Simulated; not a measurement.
# LuBe3: one candidate of a structure search

Aim: relax a trial structure of LuBe3 and see where it ends.

Computed with an electronic-structure code (DFT PBE, scalar-relativistic, plane waves, PAW, unless a step's input says otherwise).

## 1. The starting structure

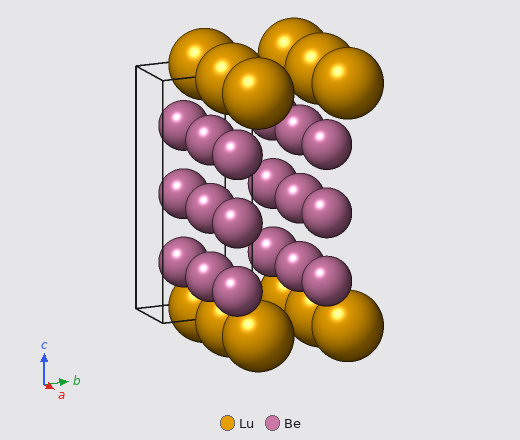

Start, viewed slightly off an axis; lutetium amber, beryllium pink. 3×2×1 cells are drawn. Atoms on the faces are drawn again on the opposite ones.

Coordinates:

```cif
data_structure
_symmetry_space_group_name_H-M 'P 1'
_symmetry_Int_Tables_number 1
_cell_length_a 3.0550
_cell_length_b 3.0550
_cell_length_c 6.1332
_cell_angle_alpha 90.000
_cell_angle_beta 90.000
_cell_angle_gamma 120.000
_cell_volume 49.57
loop_
_atom_site_label
_atom_site_type_symbol
_atom_site_fract_x
_atom_site_fract_y
_atom_site_fract_z
_atom_site_occupancy
Lu1 Lu 0.33333 0.66667 0.00000 1
Be1 Be 0.66667 0.33333 0.21854 1
Be2 Be 0.66667 0.33333 0.78146 1
Be3 Be 0.66667 0.33333 0.50000 1
```

Recipe of the guess: random cell by space group and Wyckoff sites (P-6m2, No. 187). Lengths come from tabulated atomic sizes and are only a guess.

## 2. The guess as it stands, on a coarse mesh

The input, input.yaml:

```yaml
crystal:
  lattice:
    - [3.05495893, 0.0, 0.0]
    - [-1.52747947, 2.64567204, 0.0]
    - [0.0, 0.0, 6.13323292]
  atoms:
    - { symbol: Lu, position: [0.33333333, 0.66666667, 0.0] }
    - { symbol: Be, position: [0.66666667, 0.33333333, 0.2185371] }
    - { symbol: Be, position: [0.66666667, 0.33333333, 0.7814629] }
    - { symbol: Be, position: [0.66666667, 0.33333333, 0.5] }
basis:
  ecutwfc: 420
kpoints:
  mp_grid: { grid: [6, 6, 4] }
hamiltonian:
  xc: pbe
scf:
  occupations: { method: gaussian, width: 0.1 }
  lower_state_search: "off"
output:
  forces: true
  stress: true
  eigenvalues: true
```

On the command line:

```
dft run input.yaml --threads 1 --pin off --max-ram 2560MiB --backend cpu --events-out ev --progress --plain --runs-dir out
```

Standard output (excerpt; [...] marks lines left out):

```text
Warning: RAYON_NUM_THREADS=1 ignored (pool sized by the plan → 1); use --threads N
[...]
Pseudopotentials: kind: paw
Pseudopotential: Lu, paw, valence charge 25, recommended cutoff 420 eV (normal), Lu.paw
Pseudopotential: Be, paw, valence charge 2, recommended cutoff 420 eV (normal), Be.paw
Functional definition: PBE
[...]
Crystal: 4 atoms, lattice volume = 49.571 Å³
Basis set: ecut = 420 eV, 957 PW (Γ), exchange–correlation on 48×48×90 points (8 copies of the dense FFT grid, shifted against one another)
Bands: 20, of which v1, the nominal top of the filled ones, is band 16 counted from 1 (15 counted from 0)
Symmetry: 12 space group operations
Space group: P-6m2 (ITA 187), of the structure as read, at distance tolerance 3.7e-5 Å
[...]
Entropy (-TS):   -0.013084 eV (-3.271 meV/atom)
Fermi energy:    11.151715 eV
[...]
--- Forces (eV/Å), atoms counted from 1 ---
  atom   1  Lu     0.00000000    -0.00000000     0.00000000
  atom   2  Be    -0.00000000     0.00000000     0.47609968
  atom   3  Be    -0.00000000     0.00000000    -0.47609968
  atom   4  Be     0.00000000    -0.00000000     0.00000000
[...]
--- Stress (GPa, compression-positive) ---
       41.581938      -0.000000       0.000000
       -0.000000      41.581938       0.000000
        0.000000       0.000000      72.014530
  P = ⅓ Tr σ = 51.7261 GPa (517.261 kbar)
--- Band table (eV; the first three rows and the last of 21) ---
  k-point 0: bands = ["-44.1300", "-15.3082", "-14.3877", "-14.3877", "3.2286", "5.7622", "6.7413", "6.8086", "6.8086", "6.8632", "6.9110", "6.9110", "6.9840", "7.0823", "12.2390", "12.2390", "13.4293", "14.7404", "15.1719", "15.1719"]
[...]
```

Run time: 6.1 s. Hardware: 1 thread of Arm Neoverse N1, shared host; peak memory 0.31 GiB.

The probe gives pressure 51.7 GPa, largest force 0.48 eV/Å, gap on this mesh none (metal). A guess like this is first relaxed loosely on the coarse mesh.

(Part 1 of 3 ends here.)
